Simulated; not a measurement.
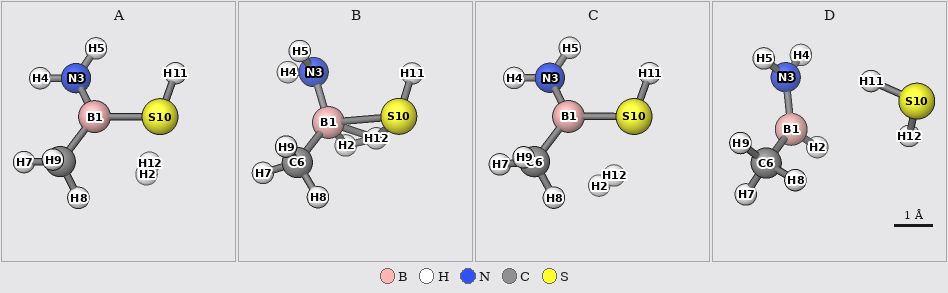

4 geometries from a converged minimum-energy path of CH₈BNS, made up at the start of CH₆BN and H2S, shuffled. A ball-and-stick model, seen at a tilt.

Theory: RKS B3LYP-D4/6-31G*. Run with 9 movable images; climbing image; force threshold 0.05 eV/Å; iteration limit 60; starting path through a guess of the saddle point.

Which frame is the top of the path?

Answer. B. In order along the path, whose images run from 0 to 10: D (image 2, −0.04 eV), B (image 5, +1.69 eV), C (image 9, −0.46 eV), A (image 10, −0.47 eV). Breaking: B1–H2 (1.21 → 1.32 at the top → 3.77 Å), S10–H12 (1.35 → 1.67 at the top → 3.31 Å). Forming: B1–S10 (3.88 → 2.13 at the top → 1.85 Å), H2–H12 (2.21 → 1.03 at the top → 0.74 Å).

Limits of the set-up: the start holds two separate molecules, 2.2 Å apart at their closest, whose relative position is a soft coordinate.

Wall-clock times: B3LYP-D4/6-31G* vibrational analysis, 1.8 min; B3LYP-D4/6-31G* path search (12 atoms), 5.4 min. They ran on 2 threads of Arm Neoverse V1. The times give a sense of scale, and aren't a controlled comparison. The hosts were shared, so the times are rough. The program was a development build.
